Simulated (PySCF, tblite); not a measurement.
# C₅H₆N₂: changes of charge, electronic excitations, EPR parameters

Wanted: changes of charge, electronic excitations, EPR parameters for C₅H₆N₂ (`Nc1ccncc1`).

Computed with tblite 0.8.0 and PySCF 2.14.0 and routines of our own; the level stands in each step. Atoms count from 0.

## Step 1: The starting structure

13 atoms, charge 0, multiplicity 1; geometry from: start built from the parent or by distance geometry.

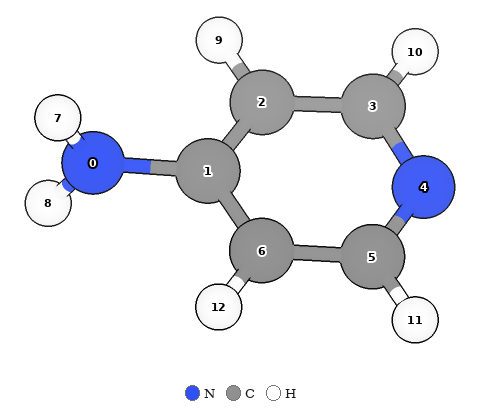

The starting geometry (nitrogen blue, carbon grey, hydrogen white).

## Step 2: Relaxing the molecule with GFN2-xTB

Job settings and geometry (Å):

```
{"job": {"kind": "relax", "xc": "GFN2-xTB", "basis": "xTB"}, "charge": 0, "multiplicity": 1}
N      2.109100    -0.114400     0.150600
C      0.654400    -0.044600     0.023300
C      0.021600     1.153300     0.031300
C     -1.377000     1.276400    -0.097000
N     -2.090900     0.119000    -0.151700
C     -1.502400    -1.086600    -0.158500
C     -0.098100    -1.193400    -0.055500
H      2.726700    -0.104100    -0.677400
H      2.499200    -0.150700     1.122900
H      0.620500     2.060300     0.106800
H     -1.864200     2.226300    -0.094300
H     -2.099800    -1.998800    -0.221400
H      0.392300    -2.141700    -0.014700
```

The run is started by

```bash
$ OMP_NUM_THREADS=1 python redox_run.py task.json out
```

This one command runs all jobs of the session in turn.

The program printed:

```text
step      E/eV     max force
  0    -532.06828    3.434
  1    -532.30847    1.589
  2    -532.38830    0.913
  3    -532.44152    0.428
  4    -532.45345    0.278
  5    -532.46238    0.224
  6    -532.46608    0.264
  7    -532.47423    0.311
  8    -532.48242    0.410
  9    -532.49545    0.506
 10    -532.51119    0.598
 11    -532.54422    0.516
 12    -532.59360    0.554
 13    -532.60491    0.625
 14    -532.62531    0.323
 15    -532.63113    0.261
 16    -532.64224    0.240
 17    -532.65297    0.285
 18    -532.66512    0.254
 19    -532.67361    0.237
 20    -532.67851    0.179
 21    -532.68167    0.164
 22    -532.68444    0.127
 23    -532.68630    0.112
 24    -532.68735    0.065
 25    -532.68798    0.070
 26    -532.68836    0.053
 27    -532.68856    0.034
 28    -532.68868    0.032
 29    -532.68874    0.020
 30    -532.68876    0.009
 31    -532.68087    1.173
 32    -532.71618    0.371
 33    -532.72101    0.224
 34    -532.72294    0.175
 35    -532.72537    0.152
 36    -532.72741    0.194
 37    -532.73085    0.251
 38    -532.73742    0.364
 39    -532.75104    0.896
 40    -532.76970    1.054
 41    -532.81355    1.486
 42    -532.85471    1.514
 43    -532.90451    0.590
 44    -532.91934    1.663
 45    -532.96198    1.168
 46    -532.98787    0.567
 47    -533.00915    1.593
 48    -533.03512    0.454
 49    -533.04875    0.308
 50    -533.06313    1.248
 51    -533.08494    0.367
 52    -533.09349    0.254
 53    -533.10277    0.562
 54    -533.10857    0.135
 55    -533.11141    0.110
 56    -533.11457    0.101
 57    -533.11569    0.083
 58    -533.11708    0.069
 59    -533.11778    0.064
 60    -533.11839    0.069
 61    -533.11902    0.076
 62    -533.11979    0.081
 63    -533.12042    0.068
 64    -533.12082    0.047
 65    -533.12106    0.038
 66    -533.12125    0.036
 67    -533.12143    0.032
 68    -533.12157    0.029
 69    -533.12170    0.026
 70    -533.12179    0.020
 71    -533.12185    0.019
 72    -533.12187    0.016
 73    -533.12189    0.013
 74    -533.12190    0.010
```

Relaxation path: (not every step is listed)

```
step  energy from step 0 (eV)  largest force (eV/Å)
   0                   0.0000                3.4340
   1                  -0.2402                1.5888
   2                  -0.3200                0.9134
   3                  -0.3732                0.4277
   4                  -0.3852                0.2785
   5                  -0.3941                0.2242
   6                  -0.3978                0.2636
   7                  -0.4060                0.3109
   8                  -0.4141                0.4103
  14                  -0.5570                0.3230
  20                  -0.6102                0.1791
  26                  -0.6201                0.0529
  32                  -0.6479                0.3710
  38                  -0.6691                0.3637
  44                  -0.8511                1.6628
  50                  -0.9949                1.2478
  56                  -1.0463                0.1008
  62                  -1.0515                0.0807
  68                  -1.0533                0.0292
  69                  -1.0534                0.0262
  70                  -1.0535                0.0203
  71                  -1.0536                0.0187
  72                  -1.0536                0.0164
  73                  -1.0536                0.0129
  74                  -1.0536                0.0099
```

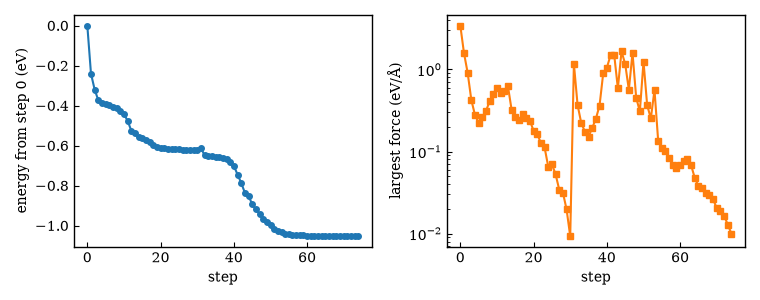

Energy and force, step by step.

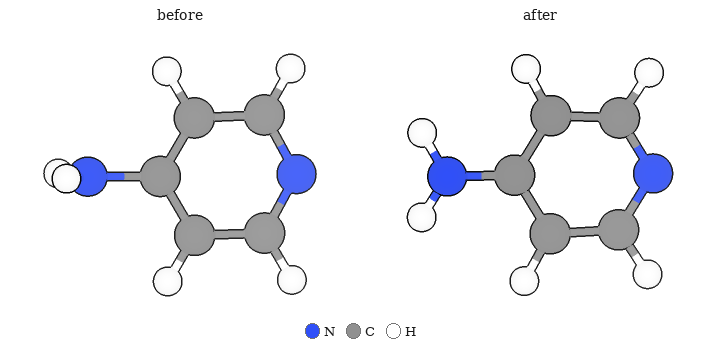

The geometry before (left) and after (right).

Distances of close pairs at the start and the end, largest changes first:

```
 bond  before (Å)  after (Å)  change (Å)
N0–C1       1.462      1.368      -0.094
C1–C2       1.355      1.398      +0.043
N0–H8       1.048      1.006      -0.042
C3–N4       1.361      1.324      -0.037
C5–C6       1.412      1.380      -0.032
C2–C3       1.410      1.380      -0.029
N0–H7       1.033      1.006      -0.027
C1–C6       1.376      1.398      +0.023
```

The end geometry stands in the next job.

## Step 3: Infrared spectrum with GFN2-xTB

Job settings and geometry (Å):

```
{"job": {"kind": "ir", "xc": "GFN2-xTB", "basis": "xTB"}, "charge": 0, "multiplicity": 1}
N      2.071392    -0.122739     0.098066
C      0.706752    -0.041015     0.046811
C      0.054722     1.189295    -0.079731
C     -1.321671     1.203073    -0.184817
N     -2.076154     0.115168    -0.173661
C     -1.458369    -1.050256    -0.058849
C     -0.089852    -1.189971     0.054907
H      2.583857     0.714281     0.317681
H      2.477530    -0.987445     0.412671
H      0.622230     2.107888    -0.093470
H     -1.856657     2.139470    -0.279622
H     -2.102490    -1.920367    -0.054661
H      0.364414    -2.165116     0.148189
```

The program printed:

```text
mode    cm-1     km/mol
  1     202.7      0.78
  2     339.3      1.57
  3     363.1      1.65
  4     420.6      9.49
  5     428.8    351.11
  6     501.2      1.76
  7     503.5     12.72
  8     631.1      0.66
  9     689.6     16.40
 10     790.0     20.29
 11     858.6     26.31
 12     863.3      0.05
 13     905.2      0.70
 14     921.4      0.00
 15    1009.0      7.79
 16    1009.4      6.78
 17    1095.1      2.26
 18    1118.7      0.03
 19    1206.7     18.96
 20    1276.9      0.01
 21    1310.2      4.39
 22    1315.7     70.07
 23    1401.0      0.91
 24    1469.3      4.63
 25    1519.6     80.28
 26    1558.1     28.91
 27    1595.6    376.36
 28    3052.3     36.12
 29    3052.4     34.79
 30    3079.7     87.55
 31    3080.5     17.85
 32    3472.3      6.01
 33    3530.3      1.69
ZPE 266.596  H(298)-E 284.539  G(298)-E 189.901 kJ/mol  S 317.42 J/(mol K)
```

Which atoms move in the most intense modes:

```
cm⁻¹  km/mol                               atoms
 429   351.1           H8 43 %, H7 35 %, N0 20 %
1316    70.1                             C1 25 %
1520    80.3  C1 22 %, N0 17 %, H8 13 %, H7 13 %
1558    28.9  C1 36 %, N4 18 %, C3 11 %, C2 11 %
1596   376.4  C6 20 %, C2 20 %, C5 17 %, C3 16 %
3052    36.1                  H10 78 %, H11 11 %
3052    34.8                  H11 78 %, H10 11 %
3080    87.5                   H9 71 %, H12 18 %
```

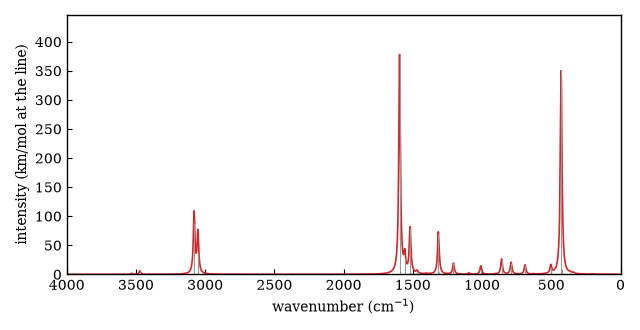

The infrared spectrum from these modes, unscaled. Lines are broadened to a width of 14 cm⁻¹ (Lorentzian).

## Step 4: Optimising the geometry at PBE0-D3(BJ)/ma-def2-SVP

Settings changed since step 3:

```diff
@@ -1,2 +1,2 @@
-{"job": {"kind": "ir", "xc": "GFN2-xTB", "basis": "xTB"}, "charge": 0, "multiplicity": 1}
+{"job": {"xc": "PBE0", "basis": "ma-def2-SVP", "d3": "d3bj", "grid": 1, "kind": "geom"}, "charge": 0, "multiplicity": 1}
 N      2.071392    -0.122739     0.098066
```

The program printed:

```text
step   0  E = -303.09607796  max force = 0.011550
step   1  E = -303.09724632  max force = 0.001498
step   2  E = -303.09725950  max force = 0.000179
optimisation converged
```

Wall time 23 s (1 thread of Arm Neoverse V2, shared host); peak memory 0.59 GiB.

The steps of the relaxation:

```
step  energy from step 0 (eV)  largest force component (eV/Å)
   0                   0.0000                          0.5939
   1                  -0.0318                          0.0770
   2                  -0.0322                          0.0092
```

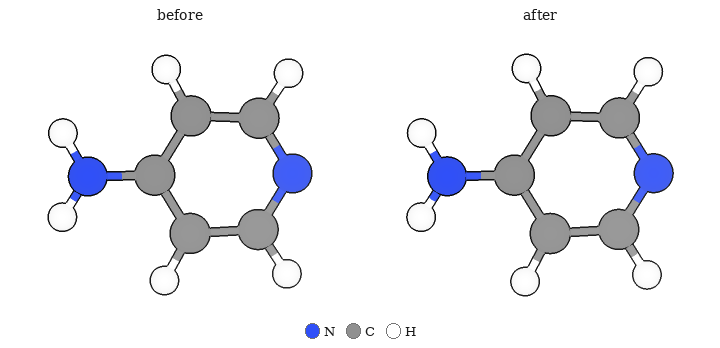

The geometry before (left) and after (right).

Distances of close pairs at the start and the end, largest changes first:

```
  bond  before (Å)  after (Å)  change (Å)
C5–H11       1.083      1.096      +0.014
C3–H10       1.083      1.096      +0.014
C6–H12       1.080      1.093      +0.013
 C2–H9       1.080      1.093      +0.013
 C5–C6       1.380      1.390      +0.009
 C2–C3       1.380      1.390      +0.009
 C3–N4       1.324      1.333      +0.009
 N4–C5       1.324      1.333      +0.009
```

The end geometry stands in the next job.

```
                         at the end point                value
  point group (found at 0.08 Å tolerance)                   Cs
rotational constants (GHz, main isotopes)  5.964, 2.618, 1.821
                        dipole moment (D)                 4.27
```

## Step 5: Single point (C5H6N2): wB97X-D3(BJ)/ma-def2-SVP

Geometry: PBE0-D3(BJ)/ma-def2-SVP.

Job settings and geometry (Å):

```
{"job": {"kind": "sp", "xc": "wB97X", "basis": "ma-def2-SVP", "d3": "d3bj", "grid": 2}, "charge": 0, "multiplicity": 1}
N      2.080065    -0.124622     0.122616
C      0.715111    -0.043347     0.045368
C      0.055757     1.191122    -0.083422
C     -1.329854     1.207365    -0.191511
N     -2.098982     0.119014    -0.184136
C     -1.470647    -1.049956    -0.063299
C     -0.093097    -1.193186     0.052382
H      2.605055     0.712135     0.332089
H      2.498737    -0.991260     0.428056
H      0.619169     2.127372    -0.100138
H     -1.848873     2.167990    -0.289965
H     -2.105104    -1.943975    -0.056838
H      0.350148    -2.187727     0.145447
```

The program printed:

```text
coarse grid: 11280 points
cycle   1  E = -303.4915538008  dE =  1.525e+00  |g| = 4.013e-01  |ddm| = 6.136e+00
cycle   2  E = -303.5149522183  dE = -2.340e-02  |g| = 3.455e-01  |ddm| = 1.597e+00
cycle   3  E = -303.5393860887  dE = -2.443e-02  |g| = 6.816e-02  |ddm| = 9.273e-01
cycle   4  E = -303.5405293444  dE = -1.143e-03  |g| = 2.722e-02  |ddm| = 1.560e-01
cycle   5  E = -303.5407261088  dE = -1.968e-04  |g| = 6.119e-03  |ddm| = 8.341e-02
cycle   6  E = -303.5407411713  dE = -1.506e-05  |g| = 1.855e-03  |ddm| = 2.323e-02
cycle   7  E = -303.5407429652  dE = -1.794e-06  |g| = 9.277e-04  |ddm| = 8.428e-03
final grid: 110256 points
cycle   8  E = -303.5652945335  dE = -1.678e-05  |g| = 1.872e-03  |ddm| = 6.640e-02
cycle   9  E = -303.5652953138  dE = -7.804e-07  |g| = 1.129e-03  |ddm| = 8.294e-03
cycle  10  E = -303.5652956095  dE = -2.957e-07  |g| = 1.943e-04  |ddm| = 2.507e-03
cycle  11  E = -303.5652956233  dE = -1.379e-08  |g| = 1.398e-04  |ddm| = 1.117e-03
cycle  12  E = -303.5652956283  dE = -4.992e-09  |g| = 2.231e-05  |ddm| = 3.009e-04
converged SCF energy = -303.5652956283
```

It took 7 s on 1 thread of Arm Neoverse V2, shared host; peak memory 0.61 GiB.

## Step 6: Single point (C₅H₆N₂+ (doublet)): wB97X-D3(BJ)/ma-def2-SVP

Geometry: PBE0-D3(BJ)/ma-def2-SVP, that of another charge or spin state.

Settings changed since step 5:

```diff
@@ -1,2 +1,2 @@
-{"job": {"kind": "sp", "xc": "wB97X", "basis": "ma-def2-SVP", "d3": "d3bj", "grid": 2}, "charge": 0, "multiplicity": 1}
+{"job": {"kind": "sp", "xc": "wB97X", "basis": "ma-def2-SVP", "d3": "d3bj", "grid": 2}, "charge": 1, "multiplicity": 2}
 N      2.080065    -0.124622     0.122616
```

The program printed:

```text
final grid: 110256 points
cycle   1  E = -303.2275796076  dE = -2.226e-02  |g| = 1.785e-01  |ddm| = 7.626e-01
cycle   2  E = -303.2332700635  dE = -5.690e-03  |g| = 1.467e-01  |ddm| = 6.248e-01
cycle   3  E = -303.2430186490  dE = -9.749e-03  |g| = 2.033e-02  |ddm| = 1.997e-01
cycle   4  E = -303.2434168601  dE = -3.982e-04  |g| = 1.051e-02  |ddm| = 3.424e-02
cycle   5  E = -303.2437382230  dE = -3.214e-04  |g| = 6.327e-03  |ddm| = 4.488e-02
cycle   6  E = -303.2438579954  dE = -1.198e-04  |g| = 3.269e-03  |ddm| = 2.544e-02
cycle   7  E = -303.2439059814  dE = -4.799e-05  |g| = 1.432e-03  |ddm| = 2.151e-02
cycle   8  E = -303.2439123074  dE = -6.326e-06  |g| = 9.011e-04  |ddm| = 6.596e-03
cycle   9  E = -303.2439140787  dE = -1.771e-06  |g| = 3.385e-04  |ddm| = 3.566e-03
cycle  10  E = -303.2439145298  dE = -4.511e-07  |g| = 2.032e-04  |ddm| = 2.012e-03
cycle  11  E = -303.2439146404  dE = -1.105e-07  |g| = 1.097e-04  |ddm| = 8.890e-04
cycle  12  E = -303.2439146825  dE = -4.216e-08  |g| = 4.345e-05  |ddm| = 7.048e-04
cycle  13  E = -303.2439146887  dE = -6.160e-09  |g| = 2.961e-05  |ddm| = 2.110e-04
converged SCF energy = -303.2439146887
```

Wall time 18 s (1 thread of Arm Neoverse V2, shared host); peak memory 0.67 GiB.

## Step 7: Relaxing the molecule with GFN2-xTB

This step treats C5H6N2+ (doublet), labelled `N[C]1C=CN=C[CH+]1` (the label fixes atoms and charge, not where charge and spin sit).

Job settings and geometry (Å):

```
{"job": {"kind": "relax", "xc": "GFN2-xTB", "basis": "xTB"}, "charge": 1, "multiplicity": 2}
N      2.096300    -0.130700     0.117300
C      0.704400    -0.034700     0.022400
C      0.073200     1.183500    -0.080200
C     -1.332300     1.222000    -0.212100
N     -2.102200     0.115200    -0.172800
C     -1.481600    -1.051700    -0.072100
C     -0.092700    -1.187400     0.041400
H      2.616500     0.721200     0.337100
H      2.507700    -0.998100     0.426800
H      0.609800     2.124700    -0.094800
H     -1.855800     2.164000    -0.296800
H     -2.113600    -1.950700    -0.057000
H      0.339000    -2.185400     0.162000
```

The program printed:

```text
step      E/eV     max force
  0    -519.86545    3.119
  1    -520.05938    1.123
  2    -520.10808    0.631
  3    -520.15101    0.495
  4    -520.16492    0.297
  5    -520.17664    0.285
  6    -520.18535    0.241
  7    -520.19016    0.157
  8    -520.19188    0.108
  9    -520.19273    0.097
 10    -520.19352    0.075
 11    -520.19399    0.041
 12    -520.19415    0.025
 13    -520.19421    0.018
 14    -520.19427    0.021
 15    -520.19432    0.016
 16    -520.19434    0.013
 17    -520.19435    0.009
```

Hardware: 1 thread of Arm Neoverse V2, shared host.

The steps of the relaxation:

```
step  energy from step 0 (eV)  largest force (eV/Å)
   0                   0.0000                3.1190
   1                  -0.1939                1.1227
   2                  -0.2426                0.6311
   3                  -0.2856                0.4951
   4                  -0.2995                0.2974
   5                  -0.3112                0.2849
   6                  -0.3199                0.2410
   7                  -0.3247                0.1569
   8                  -0.3264                0.1080
   9                  -0.3273                0.0968
  10                  -0.3281                0.0750
  11                  -0.3285                0.0414
  12                  -0.3287                0.0253
  13                  -0.3288                0.0185
  14                  -0.3288                0.0207
  15                  -0.3289                0.0158
  16                  -0.3289                0.0125
  17                  -0.3289                0.0095
```

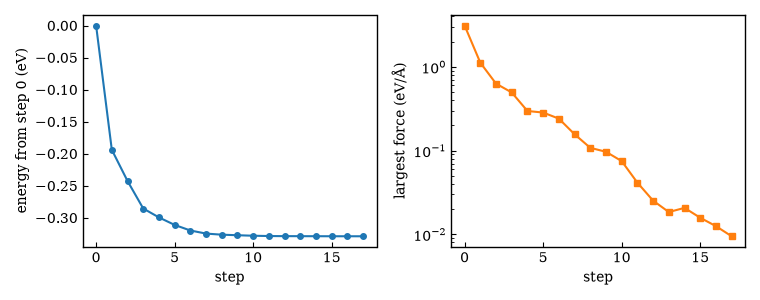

Energy and largest force along the relaxation.

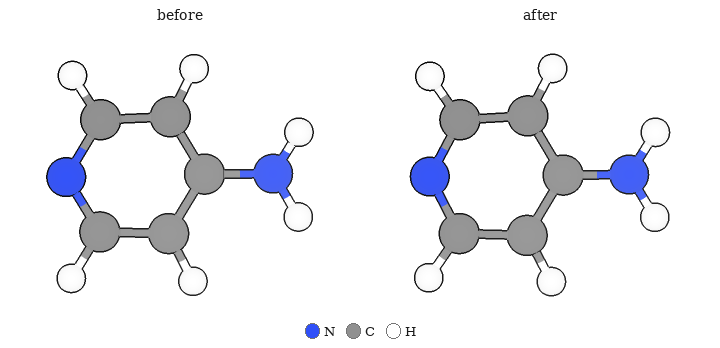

Before and after, at one scale.

Distances of close pairs at the start and the end, largest changes first:

```
  bond  before (Å)  after (Å)  change (Å)
 N0–C1       1.398      1.336      -0.062
 C3–N4       1.349      1.305      -0.044
 C1–C2       1.376      1.417      +0.041
 C2–C3       1.412      1.382      -0.030
 N4–C5       1.325      1.305      -0.021
 C5–C6       1.400      1.382      -0.018
C5–H11       1.099      1.082      -0.017
 C1–C6       1.402      1.417      +0.015
```

The end geometry stands in the next job.

## Step 8: Infrared spectrum with GFN2-xTB

Job settings and geometry (Å):

```
{"job": {"kind": "ir", "xc": "GFN2-xTB", "basis": "xTB"}, "charge": 1, "multiplicity": 2}
N      2.028746    -0.116587     0.212614
C      0.704943    -0.042618     0.048633
C      0.057911     1.211793    -0.075987
C     -1.320593     1.234234    -0.176930
N     -1.979630     0.109447    -0.234888
C     -1.465491    -1.074387    -0.042741
C     -0.094323    -1.212511     0.064754
H      2.589319     0.719385     0.288586
H      2.481333    -1.002563     0.383272
H      0.622084     2.129993    -0.128056
H     -1.874692     2.156613    -0.290157
H     -2.131343    -1.927193    -0.051255
H      0.350444    -2.193709     0.123347
```

The program printed:

```text
mode    cm-1     km/mol
  1     197.6      0.57
  2     337.4      0.07
  3     369.2      5.14
  4     427.2     40.39
  5     481.1      2.06
  6     504.5     36.55
  7     516.4    209.33
  8     574.1      3.41
  9     630.0     26.54
 10     757.6     87.01
 11     768.7      9.43
 12     818.8     96.39
 13     878.0      4.04
 14     882.1      1.10
 15     953.6     81.71
 16     963.4      7.37
 17    1076.2     42.89
 18    1095.0     11.18
 19    1144.6      0.17
 20    1203.8      0.47
 21    1309.6     18.25
 22    1312.5     31.10
 23    1368.0      5.06
 24    1416.7     41.78
 25    1491.9     13.83
 26    1503.1    376.39
 27    1514.1      5.85
 28    3054.5     49.36
 29    3057.8     59.51
 30    3099.3      6.85
 31    3099.8      8.95
 32    3423.6    314.09
 33    3481.0     60.21
ZPE 261.451  H(298)-E 279.642  G(298)-E 182.990 kJ/mol  S 324.17 J/(mol K)
```

The strongest bands and the atoms that carry them (share of the mass-weighted mode):

```
cm⁻¹  km/mol                                atoms
 516   209.3            H8 33 %, H7 33 %, N0 20 %
 758    87.0  C1 22 %, H12 15 %, H9 14 %, C6 13 %
 819    96.4   N4 21 %, C3 18 %, C5 18 %, N0 17 %
 954    81.7            C2 36 %, C6 35 %, N4 11 %
1503   376.4   C1 24 %, C6 19 %, C2 19 %, C3 12 %
3058    59.5                   H10 52 %, H11 39 %
3424   314.1                     H8 48 %, H7 48 %
3481    60.2                     H7 46 %, H8 45 %
```

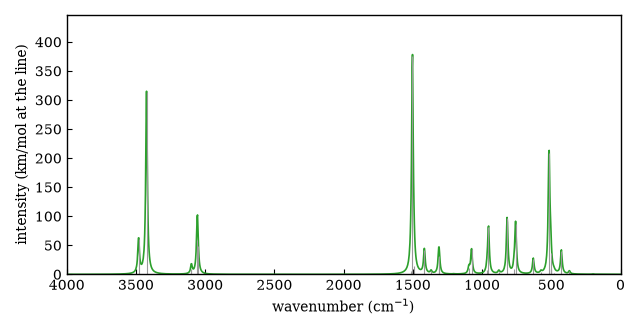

The infrared spectrum from these modes, unscaled. Lines are broadened to a width of 14 cm⁻¹ (Lorentzian).

## Step 9: Optimising the geometry at PBE0-D3(BJ)/ma-def2-SVP

This step treats C₅H₆N₂+ (doublet), labelled `N[C]1C=CN=C[CH+]1` (the label fixes atoms and charge, not where charge and spin sit).

Settings changed since step 8:

```diff
@@ -1,2 +1,2 @@
-{"job": {"kind": "ir", "xc": "GFN2-xTB", "basis": "xTB"}, "charge": 1, "multiplicity": 2}
+{"job": {"xc": "PBE0", "basis": "ma-def2-SVP", "d3": "d3bj", "grid": 1, "kind": "geom"}, "charge": 1, "multiplicity": 2}
 N      2.028746    -0.116587     0.212614
```

The program printed:

```text
step   0  E = -302.78520515  max force = 0.031023
step   1  E = -302.78854918  max force = 0.004040
step   2  E = -302.78876918  max force = 0.001221
step   3  E = -302.78879254  max force = 0.000405
step   4  E = -302.78879510  max force = 0.000114
optimisation converged
```

It took 73 s on 1 thread of Arm Neoverse V2, shared host; peak memory 0.6 GiB.

Relaxation path:

```
step  energy from step 0 (eV)  largest force component (eV/Å)
   0                   0.0000                          1.5953
   1                  -0.0910                          0.2077
   2                  -0.0970                          0.0628
   3                  -0.0976                          0.0208
   4                  -0.0977                          0.0059
```

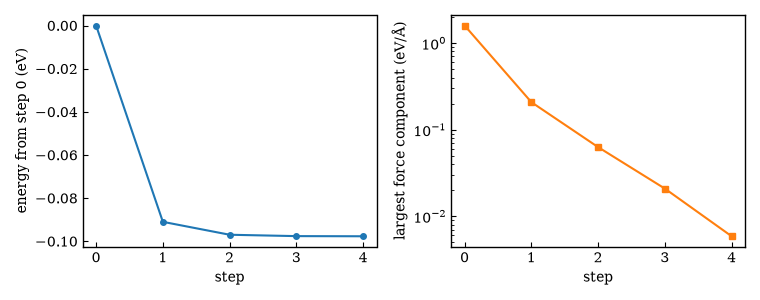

Energy and force, step by step.

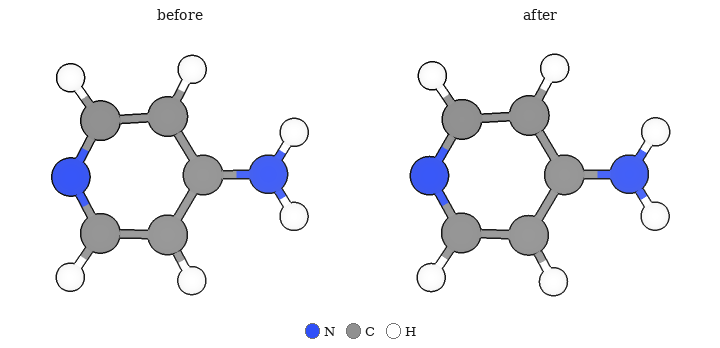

Before and after, at one scale.

Distances of close pairs at the start and the end, largest changes first:

```
  bond  before (Å)  after (Å)  change (Å)
 N4–C5       1.305      1.339      +0.034
 C3–N4       1.305      1.339      +0.034
 C1–C6       1.417      1.431      +0.014
 C1–C2       1.417      1.431      +0.014
C6–H12       1.079      1.092      +0.013
 C2–H9       1.079      1.092      +0.013
C3–H10       1.082      1.095      +0.013
C5–H11       1.082      1.095      +0.013
```

The end geometry stands in the next job.

```
                         at the end point                value
  point group (found at 0.08 Å tolerance)                   Cs
rotational constants (GHz, main isotopes)  5.675, 2.722, 1.842
                                     ⟨S²⟩                0.793
```

[end of part 1 of 4]
